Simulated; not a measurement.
**Molecular dynamics, with input and output: CH$_{6}$AlF (part 1 of 4)**

The run: molecular dynamics of CH$_{6}$AlF. Method and program: RKS LDA/6-31G*.

It belongs to a series of runs on one base structure; here: dynamics from the highest image of the converged band. Figures and captions count atoms from 1; the log counts them from 0 in places.

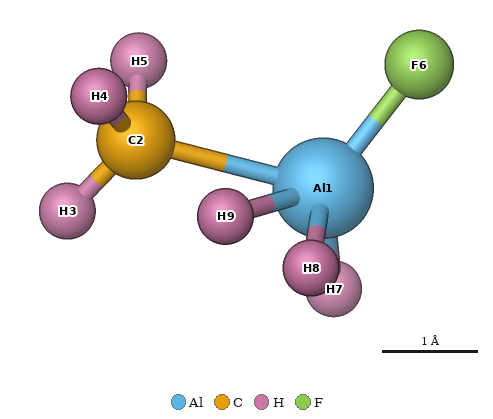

Figure 1. The starting structure (ball-and-stick view, seen at a tilt; atoms are numbered from 1 in the order of the input). Sticks mark near contacts. Bond lengths as drawn: Al–C 2.08 Å, Al–F 1.65 Å, Al–H 1.58 to 1.77 Å and C–H 1.10 to 1.11 Å.

**Input file**
```yaml
crystal:
  periodic: [false, false, false]
  atoms:
    - { symbol: Al, position_ang: [-0.068216, -0.282392, 0.133095] }
    - { symbol: C, position_ang: [-0.022262, -0.088597, 2.203629] }
    - { symbol: H, position_ang: [-1.031176, -0.045031, 2.649323] }
    - { symbol: H, position_ang: [0.672223, -0.579391, 2.909467] }
    - { symbol: H, position_ang: [0.355403, 0.954772, 2.12192] }
    - { symbol: F, position_ang: [1.38794, 0.104028, -0.549708] }
    - { symbol: H, position_ang: [-1.459659, 0.156338, -0.481105] }
    - { symbol: H, position_ang: [-0.111021, -2.002636, 0.530437] }
    - { symbol: H, position_ang: [-0.03893, -1.360793, 1.403643] }
basis:
  gaussian: { orbitals: "6-31G*" }
hamiltonian:
  xc: lda
md:
  timestep: 0.5
  n_steps: 200
  ensemble: nve
  temperature: 300.0
  initial_velocities: maxwell_boltzmann
  seed: 6919
```

Run on 1 thread of Intel Xeon (Granite Rapids), 32 GiB of memory available, shared host.

Run as:
```bash
dft run input.yaml --threads 1 --pin off --max-ram 2048MiB --backend cpu --events-out ev --progress --plain --runs-dir out
```

**The program's output**
```
Engine: dft, x86_64-unknown-linux-gnu
Functional definition: SPW92
  exchange = slater_x
  correlation = pw_c
775 factors; their error is unknown
mean field evaluation 1: about -10382.8885 eV, gradient 6.0e1 eV
mean field evaluation 2: about -10365.3617 eV, gradient 1.1e2 eV
mean field evaluation 4: about -10390.3768 eV, gradient 8.2e0 eV
mean field evaluation 8: about -10390.5195 eV, gradient 2.2e-1 eV
mean field evaluation 16: about -10390.4862 eV, gradient 5.3e-5 eV
mean field -10390.48619001 eV, -381.8433245583 hartree, gradient 5.3e-5 eV, S^2 0.000000; 0 other end points of the search recorded, 0 dependent functions left out
the calculation of the forces begins
reference -10390.48623342 eV, -381.8433261537 hartree; 17, 17 occupied and 44, 44 virtual orbitals, 775 factors
md step     0: t =     0.00 fs  T =   300.0 K  F+E_penalty+E_count = -10390.48619001 eV  E_kin = 0.271446 eV  conserved = -10390.21474401 eV  (24 SCF iters)
these checks for a lower state are left out or cut short: starts, cluster_reference, orbital_swaps, neighbouring_geometries, increment
775 factors; their error is unknown
mean field -10390.48123923 eV, -381.8431426207 hartree, gradient 1.9e-5 eV, S^2 0.000000; 0 other end points of the search recorded, 0 dependent functions left out
the calculation of the forces begins
reference -10390.48128259 eV, -381.8431442139 hartree; 17, 17 occupied and 44, 44 virtual orbitals, 775 factors
md step     1: t =     0.50 fs  T =   294.6 K  F+E_penalty+E_count = -10390.48123923 eV  E_kin = 0.266561 eV  conserved = -10390.21467844 eV  (27 SCF iters)
[... from here on the SCF iterations and repeated set-up lines of each step are left out, up to the last step ...]
md step     2: t =     1.00 fs  T =   279.4 K  F+E_penalty+E_count = -10390.46733940 eV  E_kin = 0.252790 eV  conserved = -10390.21454945 eV  (28 SCF iters)
md step     3: t =     1.50 fs  T =   256.5 K  F+E_penalty+E_count = -10390.44643572 eV  E_kin = 0.232053 eV  conserved = -10390.21438238 eV  (28 SCF iters)
md step     4: t =     2.00 fs  T =   228.7 K  F+E_penalty+E_count = -10390.42110041 eV  E_kin = 0.206895 eV  conserved = -10390.21420508 eV  (28 SCF iters)
md step     5: t =     2.50 fs  T =   199.0 K  F+E_penalty+E_count = -10390.39409402 eV  E_kin = 0.180052 eV  conserved = -10390.21404236 eV  (27 SCF iters)
md step     6: t =     3.00 fs  T =   170.3 K  F+E_penalty+E_count = -10390.36796808 eV  E_kin = 0.154055 eV  conserved = -10390.21391269 eV  (28 SCF iters)
md step     7: t =     3.50 fs  T =   144.7 K  F+E_penalty+E_count = -10390.34476736 eV  E_kin = 0.130941 eV  conserved = -10390.21382628 eV  (28 SCF iters)
md step     8: t =     4.00 fs  T =   123.9 K  F+E_penalty+E_count = -10390.32586414 eV  E_kin = 0.112080 eV  conserved = -10390.21378463 eV  (28 SCF iters)
md step     9: t =     4.50 fs  T =   108.5 K  F+E_penalty+E_count = -10390.31192981 eV  E_kin = 0.098148 eV  conserved = -10390.21378174 eV  (27 SCF iters)
md step    10: t =     5.00 fs  T =    98.6 K  F+E_penalty+E_count = -10390.30302511 eV  E_kin = 0.089218 eV  conserved = -10390.21380680 eV  (28 SCF iters)
md step    11: t =     5.50 fs  T =    93.9 K  F+E_penalty+E_count = -10390.29876976 eV  E_kin = 0.084923 eV  conserved = -10390.21384719 eV  (28 SCF iters)
md step    12: t =     6.00 fs  T =    93.6 K  F+E_penalty+E_count = -10390.29853906 eV  E_kin = 0.084647 eV  conserved = -10390.21389238 eV  (28 SCF iters)
md step    13: t =     6.50 fs  T =    96.9 K  F+E_penalty+E_count = -10390.30162766 eV  E_kin = 0.087691 eV  conserved = -10390.21393711 eV  (28 SCF iters)
md step    14: t =     7.00 fs  T =   103.2 K  F+E_penalty+E_count = -10390.30733073 eV  E_kin = 0.093348 eV  conserved = -10390.21398287 eV  (27 SCF iters)
md step    15: t =     7.50 fs  T =   111.5 K  F+E_penalty+E_count = -10390.31492211 eV  E_kin = 0.100886 eV  conserved = -10390.21403629 eV  (27 SCF iters)
md step    16: t =     8.00 fs  T =   121.0 K  F+E_penalty+E_count = -10390.32355805 eV  E_kin = 0.109454 eV  conserved = -10390.21410356 eV  (27 SCF iters)
md step    17: t =     8.50 fs  T =   130.4 K  F+E_penalty+E_count = -10390.33218519 eV  E_kin = 0.118000 eV  conserved = -10390.21418509 eV  (25 SCF iters)
md step    18: t =     9.00 fs  T =   138.5 K  F+E_penalty+E_count = -10390.33954423 eV  E_kin = 0.125273 eV  conserved = -10390.21427083 eV  (28 SCF iters)
md step    19: t =     9.50 fs  T =   143.7 K  F+E_penalty+E_count = -10390.34433050 eV  E_kin = 0.129989 eV  conserved = -10390.21434147 eV  (28 SCF iters)
md step    20: t =    10.00 fs  T =   144.9 K  F+E_penalty+E_count = -10390.34549287 eV  E_kin = 0.131118 eV  conserved = -10390.21437470 eV  (27 SCF iters)
md step    21: t =    10.50 fs  T =   141.7 K  F+E_penalty+E_count = -10390.34257570 eV  E_kin = 0.128222 eV  conserved = -10390.21435396 eV  (28 SCF iters)
md step    22: t =    11.00 fs  T =   134.5 K  F+E_penalty+E_count = -10390.33597188 eV  E_kin = 0.121697 eV  conserved = -10390.21427490 eV  (28 SCF iters)
md step    23: t =    11.50 fs  T =   124.7 K  F+E_penalty+E_count = -10390.32698100 eV  E_kin = 0.112832 eV  conserved = -10390.21414890 eV  (27 SCF iters)
md step    24: t =    12.00 fs  T =   114.5 K  F+E_penalty+E_count = -10390.31762812 eV  E_kin = 0.103627 eV  conserved = -10390.21400074 eV  (28 SCF iters)
md step    25: t =    12.50 fs  T =   106.6 K  F+E_penalty+E_count = -10390.31027596 eV  E_kin = 0.096414 eV  conserved = -10390.21386203 eV  (28 SCF iters)
md step    26: t =    13.00 fs  T =   103.2 K  F+E_penalty+E_count = -10390.30712500 eV  E_kin = 0.093361 eV  conserved = -10390.21376447 eV  (27 SCF iters)
md step    27: t =    13.50 fs  T =   106.1 K  F+E_penalty+E_count = -10390.30971887 eV  E_kin = 0.095987 eV  conserved = -10390.21373154 eV  (27 SCF iters)
md step    28: t =    14.00 fs  T =   115.8 K  F+E_penalty+E_count = -10390.31857657 eV  E_kin = 0.104803 eV  conserved = -10390.21377336 eV  (27 SCF iters)
md step    29: t =    14.50 fs  T =   131.7 K  F+E_penalty+E_count = -10390.33303689 eV  E_kin = 0.119153 eV  conserved = -10390.21388400 eV  (27 SCF iters)
md step    30: t =    15.00 fs  T =   151.8 K  F+E_penalty+E_count = -10390.35135232 eV  E_kin = 0.137309 eV  conserved = -10390.21404314 eV  (28 SCF iters)
md step    31: t =    15.50 fs  T =   173.3 K  F+E_penalty+E_count = -10390.37101089 eV  E_kin = 0.156791 eV  conserved = -10390.21422020 eV  (28 SCF iters)
md step    32: t =    16.00 fs  T =   193.2 K  F+E_penalty+E_count = -10390.38921765 eV  E_kin = 0.174837 eV  conserved = -10390.21438095 eV  (27 SCF iters)
md step    33: t =    16.50 fs  T =   208.8 K  F+E_penalty+E_count = -10390.40343319 eV  E_kin = 0.188938 eV  conserved = -10390.21449479 eV  (27 SCF iters)
md step    34: t =    17.00 fs  T =   218.1 K  F+E_penalty+E_count = -10390.41185406 eV  E_kin = 0.197313 eV  conserved = -10390.21454117 eV  (27 SCF iters)
md step    35: t =    17.50 fs  T =   220.2 K  F+E_penalty+E_count = -10390.41373011 eV  E_kin = 0.199215 eV  conserved = -10390.21451503 eV  (27 SCF iters)
md step    36: t =    18.00 fs  T =   215.5 K  F+E_penalty+E_count = -10390.40944321 eV  E_kin = 0.195016 eV  conserved = -10390.21442765 eV  (26 SCF iters)
md step    37: t =    18.50 fs  T =   205.6 K  F+E_penalty+E_count = -10390.40033251 eV  E_kin = 0.186030 eV  conserved = -10390.21430262 eV  (27 SCF iters)
md step    38: t =    19.00 fs  T =   192.5 K  F+E_penalty+E_count = -10390.38832537 eV  E_kin = 0.174156 eV  conserved = -10390.21416896 eV  (28 SCF iters)
md step    39: t =    19.50 fs  T =   178.4 K  F+E_penalty+E_count = -10390.37549229 eV  E_kin = 0.161441 eV  conserved = -10390.21405089 eV  (27 SCF iters)
md step    40: t =    20.00 fs  T =   165.5 K  F+E_penalty+E_count = -10390.36367159 eV  E_kin = 0.149710 eV  conserved = -10390.21396125 eV  (27 SCF iters)
md step    41: t =    20.50 fs  T =   155.1 K  F+E_penalty+E_count = -10390.35426750 eV  E_kin = 0.140367 eV  conserved = -10390.21390013 eV  (27 SCF iters)
md step    42: t =    21.00 fs  T =   148.5 K  F+E_penalty+E_count = -10390.34824336 eV  E_kin = 0.134384 eV  conserved = -10390.21385886 eV  (27 SCF iters)
md step    43: t =    21.50 fs  T =   146.4 K  F+E_penalty+E_count = -10390.34624969 eV  E_kin = 0.132423 eV  conserved = -10390.21382680 eV  (28 SCF iters)
md step    44: t =    22.00 fs  T =   149.2 K  F+E_penalty+E_count = -10390.34878669 eV  E_kin = 0.134990 eV  conserved = -10390.21379689 eV  (28 SCF iters)
md step    45: t =    22.50 fs  T =   157.5 K  F+E_penalty+E_count = -10390.35631466 eV  E_kin = 0.142547 eV  conserved = -10390.21376807 eV  (27 SCF iters)
md step    46: t =    23.00 fs  T =   171.9 K  F+E_penalty+E_count = -10390.36927319 eV  E_kin = 0.155528 eV  conserved = -10390.21374555 eV  (27 SCF iters)
md step    47: t =    23.50 fs  T =   192.6 K  F+E_penalty+E_count = -10390.38801177 eV  E_kin = 0.174275 eV  conserved = -10390.21373720 eV  (27 SCF iters)
md step    48: t =    24.00 fs  T =   219.8 K  F+E_penalty+E_count = -10390.41266947 eV  E_kin = 0.198916 eV  conserved = -10390.21375315 eV  (27 SCF iters)
md step    49: t =    24.50 fs  T =   253.3 K  F+E_penalty+E_count = -10390.44302992 eV  E_kin = 0.229225 eV  conserved = -10390.21380512 eV  (27 SCF iters)
md step    50: t =    25.00 fs  T =   292.3 K  F+E_penalty+E_count = -10390.47836333 eV  E_kin = 0.264455 eV  conserved = -10390.21390789 eV  (26 SCF iters)
md step    51: t =    25.50 fs  T =   335.0 K  F+E_penalty+E_count = -10390.51723387 eV  E_kin = 0.303150 eV  conserved = -10390.21408381 eV  (25 SCF iters)
md step    52: t =    26.00 fs  T =   378.9 K  F+E_penalty+E_count = -10390.55722345 eV  E_kin = 0.342859 eV  conserved = -10390.21436431 eV  (25 SCF iters)
md step    53: t =    26.50 fs  T =   419.7 K  F+E_penalty+E_count = -10390.59456407 eV  E_kin = 0.379784 eV  conserved = -10390.21478029 eV  (25 SCF iters)
md step    54: t =    27.00 fs  T =   451.5 K  F+E_penalty+E_count = -10390.62387027 eV  E_kin = 0.408554 eV  conserved = -10390.21531579 eV  (26 SCF iters)
md step    55: t =    27.50 fs  T =   467.3 K  F+E_penalty+E_count = -10390.63866948 eV  E_kin = 0.422856 eV  conserved = -10390.21581344 eV  (27 SCF iters)
md step    56: t =    28.00 fs  T =   462.2 K  F+E_penalty+E_count = -10390.63406980 eV  E_kin = 0.418192 eV  conserved = -10390.21587738 eV  (25 SCF iters)
md step    57: t =    28.50 fs  T =   439.4 K  F+E_penalty+E_count = -10390.61258200 eV  E_kin = 0.397557 eV  conserved = -10390.21502474 eV  (27 SCF iters)
md step    58: t =    29.00 fs  T =   416.5 K  F+E_penalty+E_count = -10390.59024795 eV  E_kin = 0.376899 eV  conserved = -10390.21334940 eV  (26 SCF iters)
md step    59: t =    29.50 fs  T =   421.6 K  F+E_penalty+E_count = -10390.59361346 eV  E_kin = 0.381513 eV  conserved = -10390.21210029 eV  (27 SCF iters)
md step    60: t =    30.00 fs  T =   473.6 K  F+E_penalty+E_count = -10390.64117424 eV  E_kin = 0.428547 eV  conserved = -10390.21262724 eV  (27 SCF iters)
md step    61: t =    30.50 fs  T =   564.1 K  F+E_penalty+E_count = -10390.72490253 eV  E_kin = 0.510375 eV  conserved = -10390.21452731 eV  (27 SCF iters)
md step    62: t =    31.00 fs  T =   662.9 K  F+E_penalty+E_count = -10390.81594584 eV  E_kin = 0.599779 eV  conserved = -10390.21616682 eV  (28 SCF iters)
md step    63: t =    31.50 fs  T =   741.7 K  F+E_penalty+E_count = -10390.88778037 eV  E_kin = 0.671133 eV  conserved = -10390.21664741 eV  (26 SCF iters)
md step    64: t =    32.00 fs  T =   789.4 K  F+E_penalty+E_count = -10390.93047936 eV  E_kin = 0.714288 eV  conserved = -10390.21619184 eV  (27 SCF iters)
md step    65: t =    32.50 fs  T =   810.7 K  F+E_penalty+E_count = -10390.94888869 eV  E_kin = 0.733530 eV  conserved = -10390.21535908 eV  (27 SCF iters)
md step    66: t =    33.00 fs  T =   818.0 K  F+E_penalty+E_count = -10390.95469519 eV  E_kin = 0.740161 eV  conserved = -10390.21453394 eV  (27 SCF iters)
md step    67: t =    33.50 fs  T =   824.9 K  F+E_penalty+E_count = -10390.96027777 eV  E_kin = 0.746393 eV  conserved = -10390.21388506 eV  (27 SCF iters)
md step    68: t =    34.00 fs  T =   842.3 K  F+E_penalty+E_count = -10390.97565278 eV  E_kin = 0.762175 eV  conserved = -10390.21347777 eV  (27 SCF iters)
md step    69: t =    34.50 fs  T =   877.3 K  F+E_penalty+E_count = -10391.00712481 eV  E_kin = 0.793760 eV  conserved = -10390.21336471 eV  (26 SCF iters)
md step    70: t =    35.00 fs  T =   931.3 K  F+E_penalty+E_count = -10391.05631181 eV  E_kin = 0.842687 eV  conserved = -10390.21362490 eV  (27 SCF iters)
md step    71: t =    35.50 fs  T =   999.8 K  F+E_penalty+E_count = -10391.11895624 eV  E_kin = 0.904607 eV  conserved = -10390.21434969 eV  (25 SCF iters)
md step    72: t =    36.00 fs  T =  1070.1 K  F+E_penalty+E_count = -10391.18380740 eV  E_kin = 0.968262 eV  conserved = -10390.21554569 eV  (25 SCF iters)
md step    73: t =    36.50 fs  T =  1123.2 K  F+E_penalty+E_count = -10391.23315842 eV  E_kin = 1.016250 eV  conserved = -10390.21690839 eV  (25 SCF iters)
md step    74: t =    37.00 fs  T =  1139.2 K  F+E_penalty+E_count = -10391.24835122 eV  E_kin = 1.030785 eV  conserved = -10390.21756583 eV  (25 SCF iters)
md step    75: t =    37.50 fs  T =  1112.8 K  F+E_penalty+E_count = -10391.22323169 eV  E_kin = 1.006869 eV  conserved = -10390.21636317 eV  (24 SCF iters)
md step    76: t =    38.00 fs  T =  1067.7 K  F+E_penalty+E_count = -10391.17951759 eV  E_kin = 0.966038 eV  conserved = -10390.21347927 eV  (26 SCF iters)
md step    77: t =    38.50 fs  T =  1049.0 K  F+E_penalty+E_count = -10391.16087915 eV  E_kin = 0.949176 eV  conserved = -10390.21170276 eV  (26 SCF iters)
md step    78: t =    39.00 fs  T =  1082.5 K  F+E_penalty+E_count = -10391.19274992 eV  E_kin = 0.979478 eV  conserved = -10390.21327147 eV  (26 SCF iters)
md step    79: t =    39.50 fs  T =  1145.2 K  F+E_penalty+E_count = -10391.25248870 eV  E_kin = 1.036244 eV  conserved = -10390.21624495 eV  (26 SCF iters)
md step    80: t =    40.00 fs  T =  1191.1 K  F+E_penalty+E_count = -10391.29537286 eV  E_kin = 1.077711 eV  conserved = -10390.21766181 eV  (26 SCF iters)
md step    81: t =    40.50 fs  T =  1193.4 K  F+E_penalty+E_count = -10391.29690982 eV  E_kin = 1.079809 eV  conserved = -10390.21710046 eV  (26 SCF iters)
md step    82: t =    41.00 fs  T =  1156.6 K  F+E_penalty+E_count = -10391.26219561 eV  E_kin = 1.046524 eV  conserved = -10390.21567185 eV  (26 SCF iters)
md step    83: t =    41.50 fs  T =  1101.9 K  F+E_penalty+E_count = -10391.21132278 eV  E_kin = 0.997013 eV  conserved = -10390.21430992 eV  (27 SCF iters)
md step    84: t =    42.00 fs  T =  1051.7 K  F+E_penalty+E_count = -10391.16496644 eV  E_kin = 0.951572 eV  conserved = -10390.21339403 eV  (26 SCF iters)
md step    85: t =    42.50 fs  T =  1021.9 K  F+E_penalty+E_count = -10391.13760894 eV  E_kin = 0.924619 eV  conserved = -10390.21299000 eV  (26 SCF iters)
md step    86: t =    43.00 fs  T =  1019.8 K  F+E_penalty+E_count = -10391.13578823 eV  E_kin = 0.922702 eV  conserved = -10390.21308600 eV  (26 SCF iters)
md step    87: t =    43.50 fs  T =  1043.6 K  F+E_penalty+E_count = -10391.15796326 eV  E_kin = 0.944271 eV  conserved = -10390.21369271 eV  (26 SCF iters)
md step    88: t =    44.00 fs  T =  1082.7 K  F+E_penalty+E_count = -10391.19442743 eV  E_kin = 0.979605 eV  conserved = -10390.21482233 eV  (26 SCF iters)
md step    89: t =    44.50 fs  T =  1117.7 K  F+E_penalty+E_count = -10391.22763466 eV  E_kin = 1.011310 eV  conserved = -10390.21632516 eV  (26 SCF iters)
md step    90: t =    45.00 fs  T =  1124.9 K  F+E_penalty+E_count = -10391.23545292 eV  E_kin = 1.017870 eV  conserved = -10390.21758274 eV  (26 SCF iters)
md step    91: t =    45.50 fs  T =  1087.7 K  F+E_penalty+E_count = -10391.20155471 eV  E_kin = 0.984186 eV  conserved = -10390.21736833 eV  (26 SCF iters)
md step    92: t =    46.00 fs  T =  1015.1 K  F+E_penalty+E_count = -10391.13332854 eV  E_kin = 0.918482 eV  conserved = -10390.21484642 eV  (26 SCF iters)
md step    93: t =    46.50 fs  T =   949.5 K  F+E_penalty+E_count = -10391.07088548 eV  E_kin = 0.859096 eV  conserved = -10390.21178953 eV  (27 SCF iters)
md step    94: t =    47.00 fs  T =   936.1 K  F+E_penalty+E_count = -10391.05882145 eV  E_kin = 0.847043 eV  conserved = -10390.21177850 eV  (24 SCF iters)
md step    95: t =    47.50 fs  T =   975.2 K  F+E_penalty+E_count = -10391.09726039 eV  E_kin = 0.882409 eV  conserved = -10390.21485113 eV  (26 SCF iters)
md step    96: t =    48.00 fs  T =  1021.2 K  F+E_penalty+E_count = -10391.14138728 eV  E_kin = 0.923960 eV  conserved = -10390.21742685 eV  (26 SCF iters)
md step    97: t =    48.50 fs  T =  1030.8 K  F+E_penalty+E_count = -10391.15039952 eV  E_kin = 0.932731 eV  conserved = -10390.21766809 eV  (26 SCF iters)
md step    98: t =    49.00 fs  T =   994.9 K  F+E_penalty+E_count = -10391.11660992 eV  E_kin = 0.900224 eV  conserved = -10390.21638548 eV  (27 SCF iters)
md step    99: t =    49.50 fs  T =   930.6 K  F+E_penalty+E_count = -10391.05682691 eV  E_kin = 0.842006 eV  conserved = -10390.21482116 eV  (26 SCF iters)
md step   100: t =    50.00 fs  T =   862.7 K  F+E_penalty+E_count = -10390.99422529 eV  E_kin = 0.780607 eV  conserved = -10390.21361841 eV  (26 SCF iters)
md step   101: t =    50.50 fs  T =   811.9 K  F+E_penalty+E_count = -10390.94756233 eV  E_kin = 0.734613 eV  conserved = -10390.21294921 eV  (26 SCF iters)
md step   102: t =    51.00 fs  T =   789.9 K  F+E_penalty+E_count = -10390.92755310 eV  E_kin = 0.714730 eV  conserved = -10390.21282277 eV  (27 SCF iters)
md step   103: t =    51.50 fs  T =   799.0 K  F+E_penalty+E_count = -10390.93620066 eV  E_kin = 0.722951 eV  conserved = -10390.21324970 eV  (27 SCF iters)
md step   104: t =    52.00 fs  T =   831.5 K  F+E_penalty+E_count = -10390.96657151 eV  E_kin = 0.752315 eV  conserved = -10390.21425611 eV  (26 SCF iters)
md step   105: t =    52.50 fs  T =   869.8 K  F+E_penalty+E_count = -10391.00278340 eV  E_kin = 0.787027 eV  conserved = -10390.21575663 eV  (26 SCF iters)
```

Cost: the LDA/6-31G* dynamics run behind this (9 atoms in its input) took 1.7 min of wall time on one thread of Intel Xeon 6975P-C (Granite Rapids). The machine was shared with other jobs. The program was a development build.
